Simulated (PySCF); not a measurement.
# EPR calculation, with input and output: C8H9

System: C8H9, multiplicity 2.
Method: UKS B3LYP, pcH-1 on C H, non-relativistic, mean-field spin-orbit, GIAO (PySCF 2.14.0).

It belongs to a series of runs on one base structure; here: H removed from sp3 C.

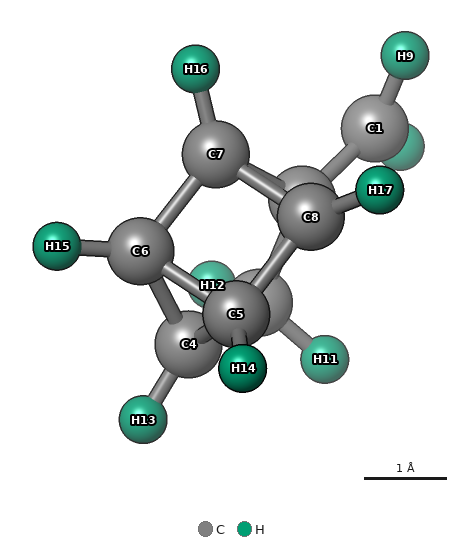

The structure as given in the input (ball-and-stick view, seen at a tilt; atoms are numbered from 1 in the order of the input). Bond lengths as drawn: C–C 1.42 to 1.55 Å and C–H 1.07 to 1.09 Å.

Input:
```
{"job": {"kind": "epr", "basis": "pcH-1"}, "charge": 0, "multiplicity": 2}
C      1.826163    -1.010447    -0.924420
C      0.659045    -0.416487    -0.372652
C     -0.721802    -0.939082    -0.694058
C     -1.546644     0.020033     0.117850
C     -0.813542     0.440856     1.363869
C     -0.891581     1.373906     0.185445
C      0.581463     1.105370    -0.116340
C      0.659450     0.180599     1.051098
H      2.800451    -0.630456    -0.686579
H      1.749678    -1.844314    -1.593162
H     -0.847744    -1.972387    -0.367892
H     -0.939835    -0.873341    -1.760709
H     -2.623079    -0.055671     0.128826
H     -1.248680     0.504869     2.345050
H     -1.399590     2.313241     0.061571
H      1.299093     1.803489    -0.507025
H      1.450155     0.011852     1.759217
```

The first line tells a small driver script what to run in PySCF; the rest is the geometry in Å.

Hardware: 1 CPU thread, shared host.

Launch command:
```bash
OMP_NUM_THREADS=1 python <driver script> task.json out
```

What the program printed:
```
UKS, coarse grid
  cycle   1  E = -310.06547123  |g| = 2.99e-01
  cycle   2  E = -310.05233996  |g| = 3.56e-01
  cycle   3  E = -310.11664140  |g| = 5.08e-02
  cycle   4  E = -310.11744126  |g| = 2.80e-02
  cycle   5  E = -310.11782818  |g| = 6.68e-03
  cycle   6  E = -310.11785363  |g| = 2.44e-03
  cycle   7  E = -310.11785637  |g| = 1.54e-03
  cycle   8  E = -310.11785906  |g| = 2.90e-04
UKS, final grid
  cycle   1  E = -310.11786665  |g| = 3.82e-04
  cycle   2  E = -310.11786657  |g| = 5.69e-04
  cycle   3  E = -310.11786672  |g| = 3.63e-05
  cycle   4  E = -310.11786672  |g| = 1.45e-05
E = -310.11786672 Eh   <S^2> = 0.7548 (exact 0.7500)
g shifts (ppm)      1          2          3
  rmc          -149       -149       -149
  gc             18         19         30
  oz_so          14        560        706
  total        -117        430        588
hyperfine (MHz)  atom isotope    a_iso     a_fc   dipolar eigenvalues
    0   13C      75.64      75.64    -74.18    -73.18    147.36
    1   13C     -40.64     -40.64     -2.28     -1.74      4.02
    2   13C      -0.04      -0.04     -0.65     -0.64      1.28
    3   13C      -0.51      -0.51     -1.74     -0.58      2.32
    4   13C       9.19       9.19     -1.05     -0.96      2.01
    5   13C       9.18       9.18     -1.07     -0.97      2.04
    6   13C      49.21      49.21    -10.77    -10.70     21.47
    7   13C      47.98      47.98    -10.52    -10.44     20.96
    8    1H     -57.07     -57.07    -35.28      0.00     35.27
    9    1H     -59.50     -59.50    -36.37      0.66     35.71
   10    1H      -3.30      -3.30     -2.58     -1.91      4.49
   11    1H      -3.24      -3.24     -2.57     -1.92      4.48
   12    1H      -1.45      -1.45     -1.31     -0.90      2.21
   13    1H      11.35      11.35     -1.20     -1.00      2.20
   14    1H      11.44      11.44     -1.21     -1.00      2.21
   15    1H      -4.94      -4.94     -6.27     -0.93      7.20
   16    1H      -4.55      -4.55     -6.17     -0.90      7.07
```

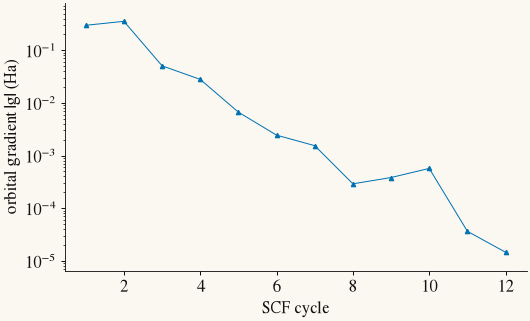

Convergence of the self-consistent field: orbital gradient |g| against the SCF cycle. All cycles printed in the log are drawn one after another.

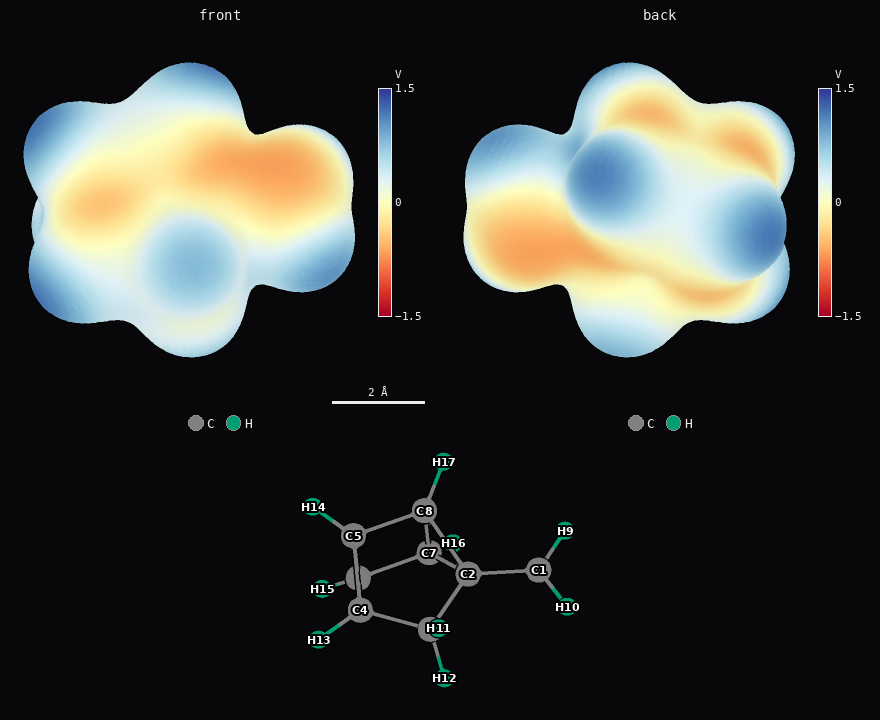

The molecular electrostatic potential painted on the density surface at 0.004 e/bohr³, seen at a tilt and from behind; the colour scale runs from red (negative) to blue (positive). The bare structure is drawn below in the same view.

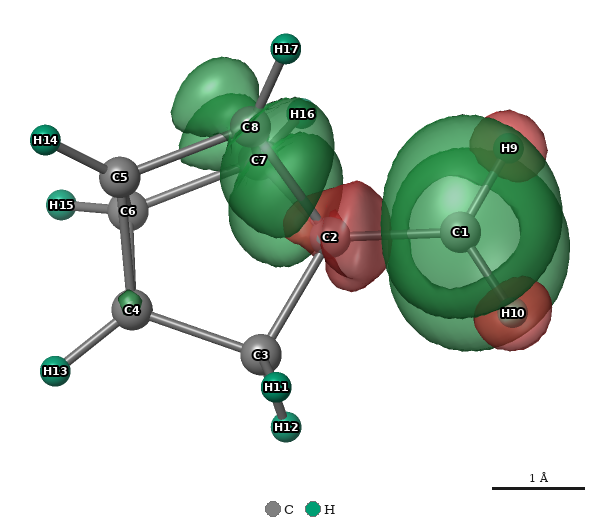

Isosurfaces of the spin density at +0.015 (green) and −0.015 e/Å³ (red), seen at a tilt. The unpaired spin (1 electron) lies mostly on C1 (about 0.7), C8 (about 0.1) and C7 (about 0.1), in electrons by Hirshfeld's partition.

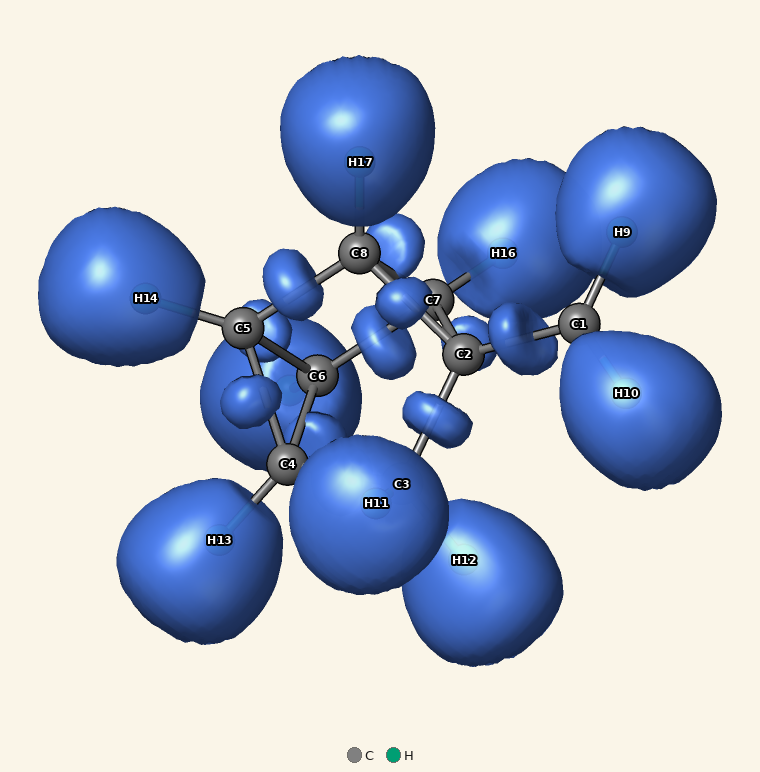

Isosurface of the electron localisation function at 0.85 (blue), seen at a tilt. Only the valence region is drawn (cores and ρ < 0.01 e/Å³ removed). Profiles from the grid: C–C (1.42 Å): the ELF peaks at about 0.95 between the atoms (a shared electron pair).

Key numbers:

```json
{"quantity": "outcome", "value": "converged"}
{"quantity": "total energy", "value": "−310.117867 hartree"}
{"quantity": "⟨S²⟩", "value": "0.755"}
{"quantity": "isotropic g", "value": "2.0026"}
{"quantity": "wall time", "value": "71 s"}
{"quantity": "peak memory", "value": "0.97 GiB"}
```

Hardware used: one thread of Arm Neoverse V2. The machine was shared with other jobs.
